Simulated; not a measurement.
# CF/CF (chair bilayer): band gap by G0W0 on PBEsol, part 2 of 2

Wanted: the fundamental gap of CF/CF (chair bilayer) with a many-body correction, and what it costs.

PBEsol, then G0W0 on it, plane waves, PAW. Known limits of the many-body steps: not at the basis limit; coarse mesh for a sheet.

So far: The structure; Relaxation.

## Step 3: The PBEsol band structure

The cheap functional maps the bands first; the places of the edges decide which points the dearer methods must see.

This step: DFT, PBEsol, plane waves, PAW; PAW set soft_1.

The cell differs from the one that the last finished run ended in (c 45.600 → 41.400 Å).

input.yaml reads:

```yaml
crystal:
  lattice:
    - [2.5775055562, 0.0, 0.0]
    - [-1.2887527781, 2.2321852901, 0.0]
    - [0.0, 0.0, 41.4]
  atoms:
    - { symbol: C, position: [0.3333333333, 0.6666666667, 0.435123484] }
    - { symbol: C, position: [0.6666666667, 0.3333333333, 0.4232093919] }
    - { symbol: F, position: [0.3333333333, 0.6666666667, 0.4680511874] }
    - { symbol: F, position: [0.6666666667, 0.3333333333, 0.3902742307] }
    - { symbol: C, position: [0.6666666667, 0.3333333333, 0.5767906081] }
    - { symbol: C, position: [0.0, 0.0, 0.564876516] }
    - { symbol: F, position: [0.6666666667, 0.3333333333, 0.6097257693] }
    - { symbol: F, position: [0.0, 0.0, 0.5319488126] }
  periodic: [true, true, false]
kpoints:
  mp_grid: { grid: [9, 9, 1] }
  band_path:
    path:
      - [0, 0, 0]
      - [0.5, 0, 0]
      - [0.3333333333333, 0.3333333333333, 0]
      - [0, 0, 0]
    npoints: 10
hamiltonian:
  xc: pbesol
  pseudopotentials: { kind: paw, paw: { folder: soft_1 }, xc_functional: pbe }
scf:
  occupations: { method: fermi_dirac, width: 0.02 }
  n_extra_bands: 6
output:
  eigenvalues: true
  forces: true
  stress: true
  write_density: true
  write_potential: true
  elf: true
  volumetric_format: npy
```

Command:

```bash
> dft run input.yaml --threads 4 --pin off --max-ram 17510MiB --backend cpu --events-out ev --progress --plain --runs-dir out
```

Numbers of over 12 decimals in the logs are rounded to 6 here.

What it wrote:

```text
[...]
Crystal: 8 atoms, lattice volume = 238.194 Å³
Basis set: ecut = 420 eV, 4765 PW (Γ), exchange–correlation on 36×36×576 points (8 copies of the dense FFT grid, shifted against one another)
Bands: 28, of which v1, the nominal top of the filled ones, is band 22 counted from 1 (21 counted from 0)
Symmetry: 12 space group operations
[...]
k-points: 12 of 81
[...]
SCF iter   1: F=—  HF=-4186.013532 eV  |F-HF|=—  |Δ(HF+E_count)|=         —  Δρ=6.62e-2  dr2=4.53e0  ethr=3.10e-3  ⟨swp⟩=11.8  Hψ=2447  notcnv=0
[...]
SCF iter   9: F=-4184.552892 eV  HF=-4184.552892 eV  |F-HF|=7.30e-8  |Δ(HF+E_count)|=   3.28e-7  Δρ=5.01e-6  dr2=9.65e-8  ethr=2.27e-10  ⟨swp⟩=25.4  Hψ=4287  notcnv=0
SCF 1 converged in 9 iterations: F = -4184.552892 eV  dr2 = 9.65e-8
[...]
NSCF: frozen V_eff on 31 k-points
[...]
SCF converged after 9 iterations
Free energy (F): -4184.552892 eV
[...]
Internal energy: -4184.552892 eV  (E = F + TS)
E sigma→0 (E₀):  -4184.552892 eV
Fermi energy:    -6.080775 eV
[...]
--- Forces (eV/Å), atoms counted from 1 ---
  atom   1  C      0.00000000    -0.00000000    -0.00968787
  atom   2  C      0.00000000     0.00000000    -0.01084401
  atom   3  F      0.00000000     0.00000000    -0.00372137
  atom   4  F      0.00000000    -0.00000000    -0.01133476
  atom   5  C      0.00000000    -0.00000000     0.01084401
  atom   6  C      0.00000000     0.00000000     0.00968787
  atom   7  F      0.00000000     0.00000000     0.01133476
  atom   8  F      0.00000000    -0.00000000     0.00372137
  max |Σ_I F_I| component: 3.70e-17 eV/Å
--- 2D stress c σ (N/m, compression-positive) ---
        1.090926       0.000000       0.000000
        0.000000       1.090926       0.000000
        0.000000       0.000000       0.000000
  P = ½ c Tr σ = 1.0909 N/m
--- Band table (eV; the first three rows and the last of 12) ---
  k-point 0: bands = [... 18 lower, -7.5777, -7.5777, -7.5695, -7.5695, -4.6160, -4.3308, -0.1574, -0.1477, ... 2 higher]
  k-point 1: bands = [... 18 lower, -8.3586, -8.3513, -7.8688, -7.8577, -3.9999, -3.7231, -0.0806 (-0.0809°), -0.0514 (-0.0518°), ... 2 higher]
  k-point 2: bands = [... 18 lower, -9.8009, -9.7641, -8.4020, -8.3842, -3.0730, -2.9021, 0.1556 (0.1556°), 0.2937 (0.2937°), ... 2 higher]
  k-point 11: bands = [... 18 lower, -11.3864, -11.3220, -10.7234, -10.7234, 1.4091, 1.4106, 1.4106, 1.4214, ... 2 higher]
  ° read free of the cell's end (the report's vacuum.weakly_bound_levels)
```

Wall time 2.9 s (4 threads of Arm Neoverse V2, shared host); peak memory 0.56 GiB.

Reading the cycles: dr2 is the Hartree energy of the density residual (eV), the measure of convergence; HF is the Harris–Foulkes estimate of the energy, which meets the free energy F at convergence.

This step gave:

```
filled bands                    : 22
gap                             : 2.954 eV
valence top at                  : Γ
conduction bottom at            : Γ
least direct gap                : 2.954 eV
cell height                     : 41.4 Å
thickness between outer atoms   : 9.085 Å
ionisation potential (top face) : 7.569 eV
electron affinity (top face)    : 4.616 eV
```

The gap is direct, at Γ.

The electronic bands at the labelled points (eV, zero at the top of the highest nominally filled band):

```csv
point,band 19,band 20,band 21,band 22,band 23,band 24,band 25,band 26
Γ,-0.01,-0.01,0.00,0.00,2.95,3.24,7.41,7.42
M,-3.73,-3.70,-1.51,-1.48,5.33,5.35,8.84,8.87
K,-3.82,-3.75,-3.15,-3.15,8.98,8.98,8.98,8.99
Γ,-0.01,-0.01,0.00,0.00,2.95,3.24,7.43,7.43
```

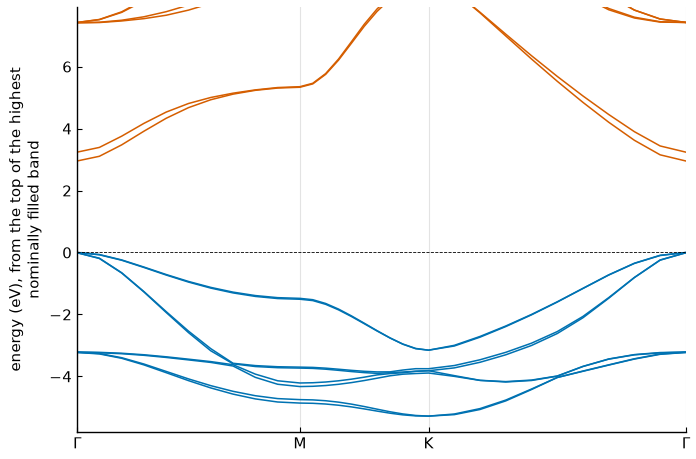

Electronic bands along the path; lines of filled and empty bands in two colours.

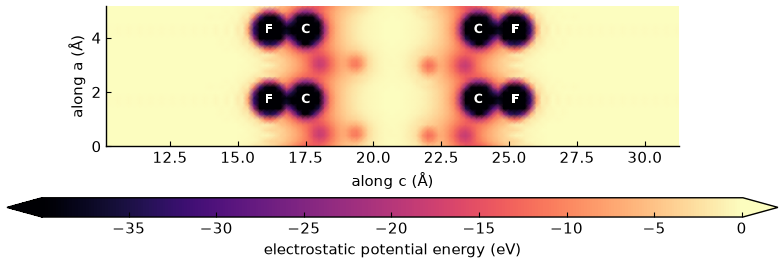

Electrostatic potential energy in the ca plane at fractional y = 0.333, with atoms of C and F within 0.2 Å of it. With pseudopotentials it is smooth inside the atoms' cores, unlike the true potential. The far vacuum is left out of the map.

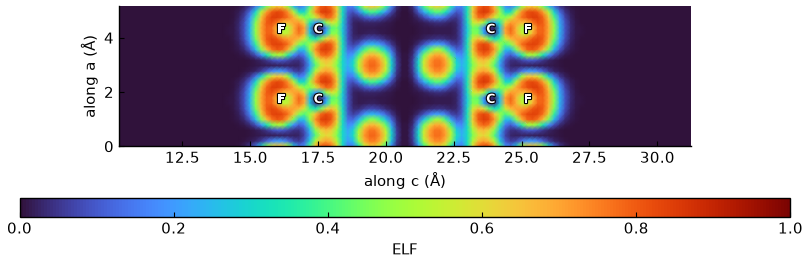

ELF in the ca plane at fractional y = 0.333, with atoms of C and F within 0.2 Å of it. It is the smooth field of the valence electrons, not physical close to the nuclei. The far vacuum is left out of the map.

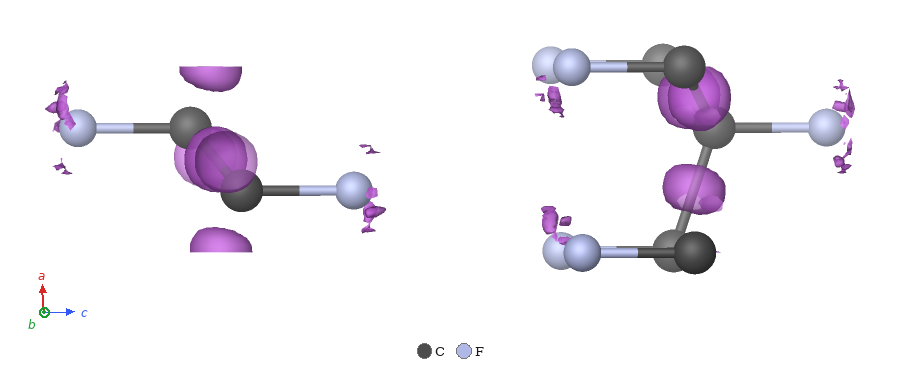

Surface of ELF = 0.85.

## Step 4: G0W0 on the 6×6×1 mesh

G0W0 replaces the xc potential by the self-energy, built once from these orbitals. Only a window of levels is corrected, while the sums run over the empty bands that the input names. This step takes PAW set soft_1 files.

This step: G0W0 on PBEsol, plane waves, PAW; PAW set soft_1.

input.yaml, the sections that differ from step 3:

```yaml
kpoints:
  mp_grid: { grid: [6, 6, 1] }
scf:
  occupations: { method: fixed }
  convergence: { dr2_threshold: 1.0e-10 }
gw:
  n_empty_bands: 220
  ecut_chi: 55.0
  qp_bands: [v2, c2]
  qp_kpoints: band_edges
  screening: { model: contour_deformation }
# crystal, hamiltonian: as in step 3
# output: removed
```

What it wrote:

```text
[...]
Crystal: 8 atoms, lattice volume = 238.194 Å³
Basis set: ecut = 420 eV, 4765 PW (Γ)
Bands: 30, of which v1, the nominal top of the filled ones, is band 22 counted from 1 (21 counted from 0)
Symmetry: 12 space group operations
[...]
k-points: 7 of 36
[...]
SCF iter   1: F=—  HF=-4186.005769 eV  |F-HF|=—  |Δ(HF+E_count)|=         —  Δρ=6.63e-2  dr2=4.54e0  ethr=3.10e-3  ⟨swp⟩=6.3  Hψ=1156  notcnv=0  defer=40
[...]
SCF iter  11: F=-4184.542914 eV  HF=-4184.542914 eV  |F-HF|=5.73e-11  |Δ(HF+E_count)|=   1.10e-9  Δρ=1.65e-7  dr2=8.66e-11  ethr=1.00e-12  ⟨swp⟩=18.0  Hψ=1646  notcnv=0
SCF 1 converged in 11 iterations: F = -4184.542914 eV  dr2 = 8.66e-11
[...]
G₀W₀ screening: q 1/7
[... further progress lines ...]
SCF converged after 11 iterations
Free energy (F): -4184.542914 eV
[...]
Internal energy: -4184.542914 eV  (E = F + TS)
E sigma→0 (E₀):  -4184.542914 eV
Fermi energy:    -7.568048 eV
[...]
--- Band table (eV; the first three rows and the last of 7) ---
  k-point 0: bands = [... 18 lower, -7.5762, -7.5762, -7.5680, -7.5680, -4.6154, -4.3302, -0.1945, -0.1859, ... 4 higher]
  k-point 1: bands = [... 18 lower, -9.0623, -9.0459, -8.1342, -8.1200, -3.5081, -3.2703, 0.0122 (0.0122°), 0.0891 (0.0891°), ... 4 higher]
  k-point 2: bands = [... 18 lower, -11.0832, -11.0007, -8.8267, -8.8021, -2.5102, -2.4676, 0.6329, 0.8010, ... 4 higher]
  k-point 6: bands = [... 18 lower, -11.3862, -11.3214, -10.7229, -10.7229, 1.4102, 1.4120, 1.4120, 1.4226, ... 4 higher]
  ° read free of the cell's end (the report's vacuum.weakly_bound_levels)
  °? not known for the slab's own: over its row's bound_up_to_ev there, or no deeper under its free states than its continued_xc_part_ev in size
--- G₀W₀: contour deformation, 6 samples at zero and on the imaginary axis and 2 off it, 36 q-points, 220 empty bands' worth ---
  eigenvalues of the whole cell's RPA ε∞ on this k-mesh (on a slab, of 1 + 4πα/V) = 1.1630, 1.6220, 1.6220; static W/v taken at q = 0 is 0.692201
  gw.qp_kpoints: band_edges: 4 of 7 stored k-points solved, in 1 pass; an edge of the gap read off the rows below is read off those points alone
    valence top: of the k-points left out ik 4 came nearest to being solved in a further pass, in band 22 (counted from 1, as in the quasiparticle table): it holds the edge there only if its correction is more favourable than any solved in that band by at least 1.594 eV; those differ by 0.648 eV
    conduction bottom: of the k-points left out ik 4 came nearest to being solved in a further pass, in band 23 (counted from 1, as in the quasiparticle table): it holds the edge there only if its correction is more favourable than any solved in that band by at least 2.575 eV; those differ by 0.148 eV
    ik  band        ε_KS         Σx   Σc(E_QP)       V_xc       Z   E_QP_lin       E_QP  E_QP is
     0    21     -7.5680   -25.6122     3.3426   -21.0446  0.8321    -8.8061    -8.7930  root
     0    22     -7.5680   -25.6122     3.3426   -21.0446  0.8321    -8.8061    -8.7930  root
     0    23     -4.6154   -11.0780    -3.5865   -16.7525  0.8513    -2.4847    -2.5273  root
     0    24     -4.3302   -11.5531    -3.6246   -17.3758  0.8480    -2.0798    -2.1321  root
     1    21     -8.1342   -26.8738     3.7699   -21.6362  0.8276    -9.6229    -9.6018  root
     1    22     -8.1200   -26.9258     3.7762   -21.6813  0.8276    -9.6093    -9.5882  root
     1    23     -3.5081   -11.4814    -3.7058   -17.4065  0.8464    -1.2338    -1.2888  root
     1    24     -3.2703   -11.7808    -3.7619   -17.8555  0.8436    -0.8911    -0.9575  root
     2    21     -8.8267   -28.5006     4.3503   -22.3756  0.8216   -10.6373   -10.6015  root
     2    22     -8.8021   -28.5760     4.3578   -22.4444  0.8217   -10.6114   -10.5758  root
     2    23     -2.5102   -10.3961    -3.9599   -16.5922  0.8434    -0.2152    -0.2740  root
     2    24     -2.4676   -10.3583    -3.9747   -16.5806  0.8431    -0.1597    -0.2199  root
     3    21     -9.0785   -28.9931     4.5438   -22.5744  0.8196   -10.9953   -10.9534  root
     3    22     -9.0495   -29.0755     4.5513   -22.6514  0.8196   -10.9639   -10.9223  root
     3    23     -2.2345    -8.8770    -4.1057   -15.1085  0.8456    -0.0582    -0.1086  root
     3    24     -2.2164    -8.8943    -4.1038   -15.1210  0.8454    -0.0431    -0.0935  root
```

Run time: 25 s. Hardware: 4 threads; peak memory 1.1 GiB; 94 s of CPU time.

This step gave:

```yaml
bands_summed: 242
plane_waves_in_the_screening_matrix: 249
q_points_in_the_mesh: 36
g0w0_gap_on_the_mesh: 6.266 eV
k_of_the_valence_top: 0, 0, 0
k_of_the_conduction_bottom: 0, 0, 0
starting_gap_on_the_mesh: 2.953 eV
z_at_the_valence_top: 0.8321
z_at_the_conduction_bottom: 0.8513
least_direct_g0w0_gap_on_the_computed_points: 6.266 eV
```

The gap on the mesh goes from 2.95 eV to 6.27 eV, a correction of +3.31 eV. Between the two edge states, bare exchange in place of the xc potential would open the gap by 10.24 eV, and correlation takes back 6.93 eV.

Limits: finite bands, cutoff and mesh; coarse mesh for a sheet. v1 is the top filled band, c1 the lowest empty one. Levels before and after the correction, in eV, zero at the valence-band top of each column:

```csv
,conduction bottom,valence top
Kohn-Sham,2.95,0.00
G0W0,6.27,0.00
```

|  | level | occupation | energy (eV) |
| --- | --- | --- | --- |
| Kohn-Sham | Γ v2-v1 | 2 | 0.000 |
| Kohn-Sham | Γ c1 | 0 | 2.953 |
| Kohn-Sham | Γ c2 | 0 | 3.238 |
| G0W0 | Γ v2-v1 | 2 | 0.000 |
| G0W0 | Γ c1 | 0 | 6.266 |
| G0W0 | Γ c2 | 0 | 6.661 |

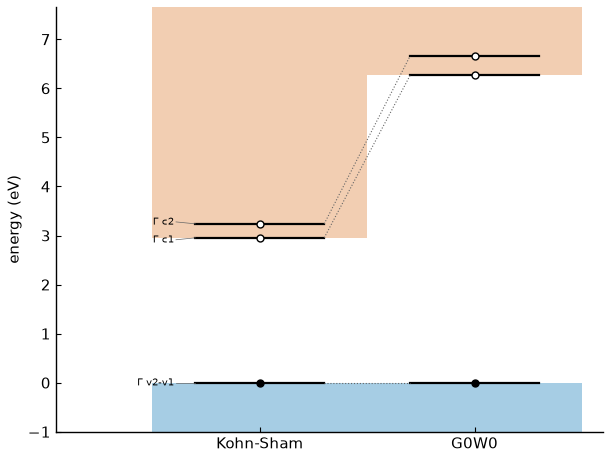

Levels before and after the correction. Shaded: valence and conduction bands. Filled marks are occupied levels, open marks empty ones.

The parts of the quasiparticle energy at the two band edges (eV; QP = start + Σx + Σc − Vxc):

```
 run               edge  start      Σx     Σc     Vxc     Z     QP
G0W0        valence top  -7.57  -25.61   3.34  -21.04  0.83  -8.79
G0W0  conduction bottom  -4.62  -11.08  -3.59  -16.75  0.85  -2.53
```

## Step 5: Outcome

| Item | Value |
| --- | --- |
| PBEsol gap | 2.95 eV, direct |
| G0W0 gap on the mesh | 6.27 eV, from k = Γ to k = Γ |
| GW settings | 6×6×1 mesh, 220 empty bands, screening to 55 eV, PAW set soft_1 files |
| known limits | not at the basis limit; coarse mesh for a sheet |

In words: The correction moves the gap on the mesh from 2.95 eV to 6.27 eV (+3.31 eV): the valence edge shifts by −1.22 eV and the conduction edge by +2.09 eV on the run's own scale; in a sheet such absolute shifts are far from their band limit. Z is 0.83 and 0.85 at the edges, as usual for well-defined quasiparticles. The GW step took 25 s, about 8.5 times the 2.9 s of the PBEsol step. The run is at finite bands, cutoff and mesh; with a second rung (110 bands and 30 eV gave 6.64 eV, 242 bands and 55 eV 6.27 eV), a line in one over the bands estimates the limit at 5.96 eV on this mesh. The mesh in the plane is coarse for a sheet; gap and any exciton binding can still move on denser ones.

[Paths, hosts, dates, memory and timing lines, banners, echoed tables and standing remarks are left out of the program output.]

[Logs are printed without paths, hosts, clocks, repeated set-up lines and the standing remarks that a program may print on its own settings, such as how far it seeks lower states.]

[Runs of the session that timed out or met a known fault of the program may be left out.]

[Cells called generated may have been cut or substituted from an entry of the Crystallography Open Database or the Materials Project.]

[Hosts, paths, dates, database ids (printed as entryN), source tags and the programs' standing remarks are cut or masked in the printed files.]
